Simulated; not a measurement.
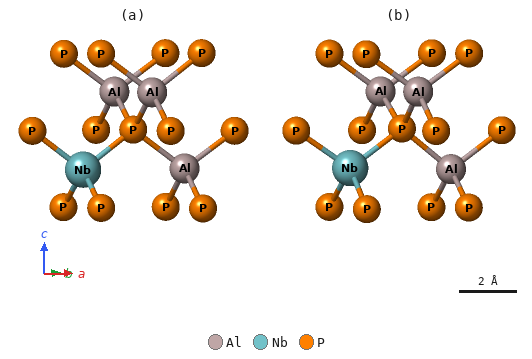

The structure of a defect cell of composition Al31NbP32 (cell charge −1) before (left) and after (right) a relaxation, at one scale.

A ball-and-stick model of the atoms within 4.2 Å of the atom that moves most (axes of the cell of the calculation), seen from a free direction.

The atoms of the start lie slightly off their symmetric places, so part of the fall in energy undoes that.

The calculation used an electronic-structure code, DFT, PBEsol, PAW, plane waves. Set-up: plane-wave cutoff 420 eV; k-point mesh 1 × 1 × 1; mesh shifted by (0.25, 0.25, 0.25); collinear spin; atoms relaxed in a fixed cell; force threshold 0.03 eV/Å; at most 80 steps.

Summarise the run.

A P atom moves most: 0.12 Å along [2 3 1]. By element the largest moves are P 0.12 Å, Nb 0.07 Å, Al 0.07 Å. The cell stays as it was. Near-neighbour distances that change, for instance: Nb–P 2.290 → 2.420 Å, Nb–P 2.347 → 2.423 Å, Nb–P 2.381 → 2.426 Å, Al–P 2.333 → 2.366 Å. Among the angles between lasting bonds that change: P–Nb–P 107.2° → 111.0°, Al–P–Nb 110.0° → 106.1°, P–Al–P 110.0° → 106.5°. The energy falls by 0.579 eV per cell of the calculation in 3 geometry steps. Largest force component: 1.5 eV/Å at the start, 0.015 eV/Å at the end.

Limits of the set-up: the cell is charged, on a uniform background, and energies carry no finite-size correction.

The PBEsol relaxation behind this (64 atoms in its input) took 8.4 s on one NVIDIA GB300 GPU, with 8 threads of Arm Neoverse V2. Launch command: `dft run in.yaml --threads 8 --pin off --max-ram 118750MiB --runs-dir r --events-out ev --progress --plain --backend cuda --devices 0,`. The host was shared, and the program was a development build.
